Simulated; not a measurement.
Geometry relaxation, with input and output: CH$_{3}$F$_{3}$O

- system: CH$_{3}$F$_{3}$O
- method: RKS BHLYP-D4/def2-SVPD

Figures and captions count atoms from 1; the log counts them from 0 in places.

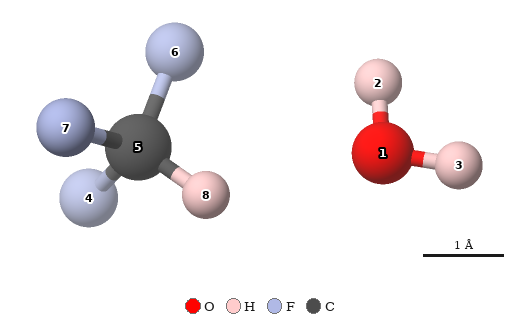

**Figure 1.** The input geometry (ball-and-stick view, seen at a tilt; atoms are numbered from 1 in the order of the input). Bond lengths as drawn: C–F 1.35 to 1.36 Å, C–H 1.11 Å and H–O 0.97 Å.

### Input
```yaml
crystal:
  periodic: [false, false, false]
  atoms:
    - { symbol: O, position_ang: [0.045294, -0.256152, -1.837405] }
    - { symbol: H, position_ang: [0.112913, 0.712915, -1.782274] }
    - { symbol: H, position_ang: [0.047118, -0.455606, -2.787442] }
    - { symbol: F, position_ang: [-1.210789, -0.121288, 1.909163] }
    - { symbol: C, position_ang: [-0.040505, -0.048792, 1.235671] }
    - { symbol: F, position_ang: [0.101553, 1.221508, 0.771612] }
    - { symbol: F, position_ang: [0.96757, -0.293081, 2.103159] }
    - { symbol: H, position_ang: [-0.023155, -0.759603, 0.387517] }
basis:
  gaussian: { orbitals: def2-SVPD }
hamiltonian:
  xc: { name: BHLYP }
  dispersion: d4
output:
  forces: true
relax:
  f_tol: 0.003
  max_steps: 120
```

Command:
```bash
dft run input.yaml --threads 1 --pin off --max-ram 2560MiB --backend cpu --events-out ev --progress --plain --runs-dir out
```

### What the program printed
```
The last accepted step is kept in [file] (removed where the run ends without a failure and the disk answers)
Engine: dft, aarch64-unknown-linux-gnu
Functional definition: BHLYP
  parameter a = 0.5
  exchange = (1 - a)*b88_x + a*exact_x
  correlation = lyp_c
1174 factors; their error is unknown
mean field evaluation 1: about -11265.9319 eV, gradient 5.6e1 eV
mean field evaluation 2: about -11264.3922 eV, gradient 6.4e1 eV
mean field evaluation 4: about -11271.0054 eV, gradient 1.7e0 eV
mean field evaluation 8: about -11271.0091 eV, gradient 3.4e-2 eV
mean field evaluation 16: about -11271.1680 eV, gradient 2.2e-5 eV
mean field -11271.16803930 eV, -414.2077855722 hartree, gradient 2.2e-5 eV, S^2 0.000000; 0 other end points of the search recorded, 0 dependent functions left out
the calculation of the forces begins
reference -11271.16823094 eV, -414.2077926147 hartree; 22, 22 occupied and 114, 114 virtual orbitals, 1174 factors
relax step   1: F+E_penalty+E_count = -11271.24929921 eV  Δ(F+E_penalty+E_count) = +0.000e0 eV  max|allowed force component| = 1.342e0 eV/Å  Δτ_max = 0.0000 Å  (27 SCF iters, accepted)
these checks for a lower state are left out or cut short: starts, cluster_reference, orbital_swaps, neighbouring_geometries, increment
1174 factors; their error is unknown
mean field -11271.24624209 eV, -414.2106594718 hartree, gradient 7.4e-6 eV, S^2 0.000000; 0 other end points of the search recorded, 0 dependent functions left out
[... from here on the field's lines of each further geometry are left out, up to the last ...]
relax step   2: F+E_penalty+E_count = -11271.33001608 eV  Δ(F+E_penalty+E_count) = -8.072e-2 eV  max|allowed force component| = 5.363e-1 eV/Å  Δτ_max = 0.1162 Å  (29 SCF iters, accepted)
relax step   3: F+E_penalty+E_count = -11271.34363990 eV  Δ(F+E_penalty+E_count) = -1.362e-2 eV  max|allowed force component| = 2.034e-1 eV/Å  Δτ_max = 0.0924 Å  (30 SCF iters, accepted)
relax step   4: F+E_penalty+E_count = -11271.34586745 eV  Δ(F+E_penalty+E_count) = -2.228e-3 eV  max|allowed force component| = 6.812e-2 eV/Å  Δτ_max = 0.0231 Å  (31 SCF iters, accepted)
relax step   5: F+E_penalty+E_count = -11271.34623738 eV  Δ(F+E_penalty+E_count) = -3.699e-4 eV  max|allowed force component| = 3.269e-2 eV/Å  Δτ_max = 0.0133 Å  (32 SCF iters, accepted)
relax step   6: F+E_penalty+E_count = -11271.34645973 eV  Δ(F+E_penalty+E_count) = -2.223e-4 eV  max|allowed force component| = 2.131e-2 eV/Å  Δτ_max = 0.0180 Å  (31 SCF iters, accepted)
relax step   7: F+E_penalty+E_count = -11271.34658769 eV  Δ(F+E_penalty+E_count) = -1.280e-4 eV  max|allowed force component| = 3.915e-3 eV/Å  Δτ_max = 0.0170 Å  (30 SCF iters, accepted)
relax step   8: F+E_penalty+E_count = -11271.34661260 eV  Δ(F+E_penalty+E_count) = -2.491e-5 eV  max|allowed force component| = 2.524e-3 eV/Å  Δτ_max = 0.0064 Å  (32 SCF iters, accepted)
relax step   9: F+E_penalty+E_count = -11271.34663006 eV  Δ(F+E_penalty+E_count) = -1.745e-5 eV  max|allowed force component| = 5.870e-3 eV/Å  Δτ_max = 0.0118 Å  (31 SCF iters, accepted)
relax step  10: F+E_penalty+E_count = -11271.34663664 eV  Δ(F+E_penalty+E_count) = -6.587e-6 eV  max|allowed force component| = 3.437e-3 eV/Å  Δτ_max = 0.0065 Å  (32 SCF iters, accepted)
relax step  11: F+E_penalty+E_count = -11271.34664578 eV  Δ(F+E_penalty+E_count) = -9.142e-6 eV  max|allowed force component| = 4.869e-3 eV/Å  Δτ_max = 0.0067 Å  (32 SCF iters, accepted)
relax step  12: F+E_penalty+E_count = -11271.34665172 eV  Δ(F+E_penalty+E_count) = -5.936e-6 eV  max|allowed force component| = 6.610e-3 eV/Å  Δτ_max = 0.0128 Å  (31 SCF iters, accepted)
relax step  13: F+E_penalty+E_count = -11271.34665373 eV  Δ(F+E_penalty+E_count) = -2.008e-6 eV  max|allowed force component| = 4.528e-3 eV/Å  Δτ_max = 0.0023 Å  (33 SCF iters, accepted)
the calculation of the forces begins
reference -11271.26392130 eV, -414.2113091708 hartree; 22, 22 occupied and 114, 114 virtual orbitals, 1174 factors
relax step  14: F+E_penalty+E_count = -11271.34665457 eV  Δ(F+E_penalty+E_count) = -8.397e-7 eV  max|allowed force component| = 2.327e-3 eV/Å  Δτ_max = 0.0015 Å  (32 SCF iters, accepted)
```

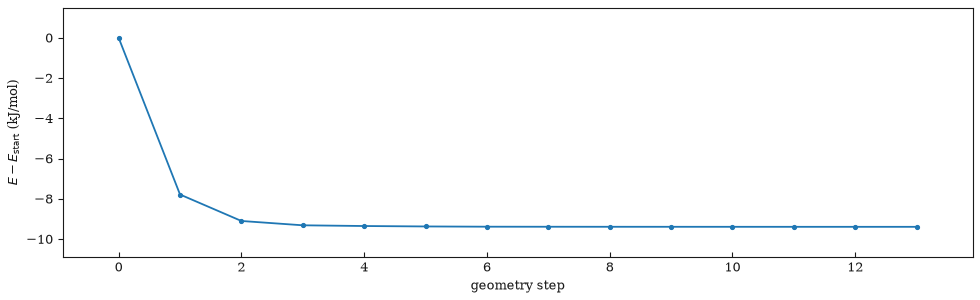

**Figure 2.** Progress of the relaxation, step by step (the first geometry is step 0 here and step 1 in the log).

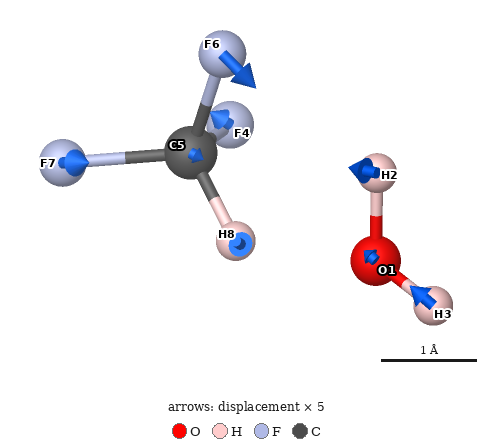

**Figure 3.** The starting structure with the displacements as blue arrows, magnified 5 times (ball-and-stick view, seen at a tilt). The two geometries are laid on each other by the best rigid fit. The energy falls by 9.39 kJ/mol in 13 geometry steps. The largest force component goes from 1.3 to 0.0023 eV/Å. The atom that moves furthest after the best rigid fit is F6 (0.10 Å). Largest moves by element: F 0.10 Å, H 0.08 Å, O 0.03 Å, C 0.03 Å. Among the contacts that change: C5–F6 1.360 → 1.330 Å, C5–F7 1.352 → 1.323 Å, C5–H8 1.107 → 1.086 Å, O1–H2 0.973 → 0.954 Å. (Atoms are counted from 1 in the order of the input.)

```
1174 factors; their error is unknown
mean field -11271.26373196 eV, -414.2113022127 hartree, gradient 8.8e-6 eV, S^2 0.000000; 1 other end points of the search recorded, 0 dependent functions left out
the calculation of the forces begins
reference -11271.26392130 eV, -414.2113091708 hartree; 22, 22 occupied and 114, 114 virtual orbitals, 1174 factors
Total energy: -11271.34684391 eV, -414.2143565203 hartree
Atom 0 at     0.055392    -0.241165    -1.807568 Å, force     0.000177     0.001430    -0.001112 eV/Å
Atom 1 at     0.127228     0.704559    -1.707854 Å, force    -0.000112    -0.000923     0.000431 eV/Å
Atom 2 at     0.079604    -0.419986    -2.741703 Å, force    -0.000055    -0.000438     0.000853 eV/Å
Atom 3 at    -1.164673    -0.092382     1.928051 Å, force     0.002327     0.000065    -0.001361 eV/Å
Atom 4 at    -0.054579    -0.057702     1.208264 Å, force    -0.000455    -0.000297     0.001850 eV/Å
Atom 5 at     0.064543     1.163720     0.694596 Å, force    -0.000042    -0.000481     0.000203 eV/Å
Atom 6 at     0.972993    -0.263666     2.016505 Å, force    -0.001933     0.000300    -0.001479 eV/Å
Atom 7 at    -0.080510    -0.793479     0.409711 Å, force     0.000092     0.000345     0.000616 eV/Å
Dipole moment:     0.025039    -0.004358    -0.612913 e Å
```

### Trajectory as extended XYZ (Å, eV, eV/Å), 14 frames, from step=1 to step=14
```
8
Properties=species:S:1:pos:R:3:forces:R:3 step=1 energy=-11271.24930
O     0.0453   -0.2562   -1.8374    0.0758   0.8474  -0.9405
H     0.1129    0.7129   -1.7823   -0.0687  -0.9731   0.0086
H     0.0471   -0.4556   -2.7874   -0.0063   0.1364   0.9803
F    -1.2108   -0.1213    1.9092    1.3157   0.1493  -0.6771
C    -0.0405   -0.0488    1.2357   -0.0075   0.3527   0.3595
F     0.1016    1.2215    0.7716   -0.1634  -1.3417   0.5740
F     0.9676   -0.2931    2.1032   -1.1358   0.3348  -0.8989
H    -0.0232   -0.7596    0.3875   -0.0099   0.4940   0.5942
8
Properties=species:S:1:pos:R:3:forces:R:3 step=2 energy=-11271.33002
O     0.0446   -0.2210   -1.7514    0.0310   0.2863  -0.5232
H     0.1138    0.7363   -1.7544   -0.0238  -0.3123   0.0953
H     0.0435   -0.4797   -2.6739   -0.0047   0.0209   0.3466
F    -1.1921   -0.1206    1.8583    0.4673   0.0462  -0.2559
C    -0.0399   -0.0565    1.1890   -0.0050   0.2422   0.2773
F     0.0998    1.1949    0.7262   -0.0633  -0.5363   0.2159
F     0.9547   -0.2902    2.0468   -0.4000   0.1120  -0.3315
H    -0.0244   -0.7633    0.3592   -0.0015   0.1409   0.1756
8
Properties=species:S:1:pos:R:3:forces:R:3 step=3 energy=-11271.34364
O     0.0456   -0.2559   -1.8161    0.0161   0.2034  -0.1522
H     0.1102    0.6949   -1.7264   -0.0117  -0.1774   0.0071
H     0.0491   -0.4337   -2.7538   -0.0023  -0.0069   0.1552
F    -1.1809   -0.1091    1.8785   -0.1287  -0.0369   0.0475
C    -0.0406   -0.0501    1.2137   -0.0037   0.0692   0.0839
F     0.0970    1.1853    0.7476    0.0188   0.1425  -0.1019
F     0.9458   -0.2765    2.0632    0.1114  -0.0562   0.0640
H    -0.0262   -0.7550    0.3932    0.0001  -0.1378  -0.1036
8
Properties=species:S:1:pos:R:3:forces:R:3 step=4 energy=-11271.34587
O     0.0442   -0.2408   -1.8098    0.0063   0.0621  -0.0598
H     0.1124    0.7087   -1.7447   -0.0019  -0.0185   0.0394
H     0.0497   -0.4428   -2.7401   -0.0029  -0.0353   0.0267
F    -1.1831   -0.1089    1.8808   -0.0002  -0.0090  -0.0080
C    -0.0409   -0.0537    1.2141   -0.0017   0.0681   0.0437
F     0.0970    1.1809    0.7372   -0.0013  -0.0204  -0.0120
F     0.9482   -0.2758    2.0653    0.0020  -0.0096  -0.0101
H    -0.0275   -0.7676    0.3972   -0.0003  -0.0373  -0.0198
8
Properties=species:S:1:pos:R:3:forces:R:3 step=5 energy=-11271.34624
O     0.0465   -0.2356   -1.8049    0.0012   0.0178  -0.0273
H     0.1127    0.7135   -1.7416    0.0011   0.0146   0.0327
H     0.0490   -0.4421   -2.7337   -0.0013  -0.0291  -0.0052
F    -1.1828   -0.1061    1.8802    0.0006   0.0007  -0.0006
C    -0.0414   -0.0555    1.2120    0.0001   0.0179  -0.0027
F     0.0963    1.1751    0.7252   -0.0023  -0.0179   0.0013
F     0.9491   -0.2726    2.0627    0.0008   0.0004  -0.0026
H    -0.0294   -0.7767    0.4001   -0.0002  -0.0044   0.0043
8
Properties=species:S:1:pos:R:3:forces:R:3 step=6 energy=-11271.34646
O     0.0398   -0.2328   -1.8047    0.0036   0.0005  -0.0092
H     0.1180    0.7147   -1.7319   -0.0008   0.0085   0.0152
H     0.0543   -0.4353   -2.7341   -0.0016  -0.0102  -0.0069
F    -1.1810   -0.1015    1.8838   -0.0009   0.0045   0.0031
C    -0.0424   -0.0578    1.2107   -0.0033  -0.0154  -0.0213
F     0.0931    1.1669    0.7096   -0.0002  -0.0016   0.0049
F     0.9517   -0.2655    2.0595    0.0036   0.0036   0.0026
H    -0.0335   -0.7888    0.4070   -0.0005   0.0101   0.0116
8
Properties=species:S:1:pos:R:3:forces:R:3 step=7 energy=-11271.34659
O     0.0458   -0.2380   -1.8065    0.0006  -0.0022  -0.0039
H     0.1168    0.7087   -1.7160    0.0000   0.0007   0.0010
H     0.0565   -0.4249   -2.7394    0.0002   0.0015   0.0028
F    -1.1789   -0.0969    1.8892    0.0024   0.0018   0.0011
C    -0.0441   -0.0581    1.2092   -0.0002  -0.0022  -0.0019
F     0.0895    1.1641    0.7011   -0.0004   0.0008   0.0018
F     0.9549   -0.2622    2.0531   -0.0018   0.0019  -0.0008
H    -0.0405   -0.7928    0.4094   -0.0007  -0.0022  -0.0001
8
Properties=species:S:1:pos:R:3:forces:R:3 step=8 energy=-11271.34661
O     0.0478   -0.2395   -1.8073    0.0004   0.0022   0.0002
H     0.1179    0.7068   -1.7114   -0.0001  -0.0018   0.0010
H     0.0595   -0.4210   -2.7411    0.0003  -0.0005  -0.0009
F    -1.1768   -0.0948    1.8947   -0.0005  -0.0008  -0.0004
C    -0.0456   -0.0584    1.2088   -0.0004   0.0025   0.0024
F     0.0860    1.1627    0.6975   -0.0003  -0.0006  -0.0012
F     0.9574   -0.2608    2.0481    0.0010  -0.0010  -0.0013
H    -0.0463   -0.7951    0.4107   -0.0005   0.0001   0.0002
8
Properties=species:S:1:pos:R:3:forces:R:3 step=9 energy=-11271.34663
O     0.0494   -0.2421   -1.8076    0.0010   0.0040  -0.0050
H     0.1205    0.7032   -1.7028   -0.0003  -0.0042  -0.0011
H     0.0667   -0.4155   -2.7430   -0.0001   0.0003   0.0054
F    -1.1729   -0.0921    1.9047    0.0021  -0.0011  -0.0023
C    -0.0484   -0.0584    1.2076   -0.0012   0.0023   0.0059
F     0.0793    1.1615    0.6921   -0.0004  -0.0011  -0.0013
F     0.9627   -0.2595    2.0376   -0.0009  -0.0016  -0.0028
H    -0.0573   -0.7971    0.4114   -0.0001   0.0013   0.0013
8
Properties=species:S:1:pos:R:3:forces:R:3 step=10 energy=-11271.34664
O     0.0528   -0.2420   -1.8085   -0.0004   0.0034   0.0006
H     0.1210    0.7035   -1.7040    0.0003  -0.0022   0.0004
H     0.0691   -0.4153   -2.7438    0.0003  -0.0016  -0.0003
F    -1.1711   -0.0913    1.9108    0.0030  -0.0007  -0.0024
C    -0.0499   -0.0585    1.2083   -0.0002   0.0027   0.0027
F     0.0761    1.1610    0.6915   -0.0011  -0.0025   0.0004
F     0.9651   -0.2599    2.0333   -0.0024  -0.0014  -0.0032
H    -0.0631   -0.7977    0.4124    0.0005   0.0022   0.0018
8
Properties=species:S:1:pos:R:3:forces:R:3 step=11 energy=-11271.34665
O     0.0533   -0.2418   -1.8085    0.0001   0.0042   0.0027
H     0.1236    0.7037   -1.7055    0.0000  -0.0019   0.0011
H     0.0730   -0.4167   -2.7434    0.0001  -0.0025  -0.0028
F    -1.1689   -0.0917    1.9171    0.0049  -0.0001  -0.0026
C    -0.0516   -0.0583    1.2084   -0.0009   0.0027   0.0022
F     0.0719    1.1619    0.6926   -0.0009  -0.0031   0.0013
F     0.9680   -0.2611    2.0275   -0.0038  -0.0006  -0.0033
H    -0.0693   -0.7963    0.4117    0.0006   0.0014   0.0014
8
Properties=species:S:1:pos:R:3:forces:R:3 step=12 energy=-11271.34665
O     0.0566   -0.2411   -1.8064   -0.0003   0.0033  -0.0024
H     0.1263    0.7049   -1.7075    0.0001  -0.0020   0.0013
H     0.0792   -0.4203   -2.7405    0.0001  -0.0015  -0.0002
F    -1.1648   -0.0923    1.9274    0.0066   0.0008  -0.0027
C    -0.0545   -0.0577    1.2077   -0.0003  -0.0008   0.0028
F     0.0648    1.1637    0.6941   -0.0005  -0.0025   0.0025
F     0.9730   -0.2640    2.0161   -0.0062   0.0015  -0.0036
H    -0.0806   -0.7934    0.4091    0.0005   0.0012   0.0023
8
Properties=species:S:1:pos:R:3:forces:R:3 step=13 energy=-11271.34665
O     0.0548   -0.2410   -1.8078    0.0007   0.0019  -0.0005
H     0.1280    0.7046   -1.7084   -0.0003  -0.0012   0.0007
H     0.0808   -0.4203   -2.7418   -0.0003  -0.0007   0.0004
F    -1.1642   -0.0925    1.9295    0.0045  -0.0001  -0.0026
C    -0.0549   -0.0577    1.2084   -0.0010   0.0005   0.0028
F     0.0637    1.1639    0.6949    0.0000  -0.0015   0.0007
F     0.9736   -0.2639    2.0155   -0.0037   0.0005  -0.0026
H    -0.0818   -0.7933    0.4097    0.0001   0.0004   0.0011
8
Properties=species:S:1:pos:R:3:forces:R:3 step=14 energy=-11271.34665
O     0.0554   -0.2412   -1.8076    0.0002   0.0014  -0.0011
H     0.1272    0.7046   -1.7079   -0.0001  -0.0009   0.0004
H     0.0796   -0.4200   -2.7417   -0.0001  -0.0004   0.0009
F    -1.1647   -0.0924    1.9281    0.0023   0.0001  -0.0014
C    -0.0546   -0.0577    1.2083   -0.0005  -0.0003   0.0019
F     0.0645    1.1637    0.6946    0.0000  -0.0005   0.0002
F     0.9730   -0.2637    2.0165   -0.0019   0.0003  -0.0015
H    -0.0805   -0.7935    0.4097    0.0001   0.0003   0.0006
```

### Key numbers

| quantity | value |
| --- | --- |
| outcome | converged |
| total energy | −11271.3468 eV |
| mean-field energy | −11271.2639 eV |
| largest force (length of the vector) at the end | 0.003 eV/Å |
| hardware | 1 thread of Arm Neoverse V2, 24 GiB of memory available, shared host |
| wall time | 63 s |
| peak memory | 0.27 GiB |
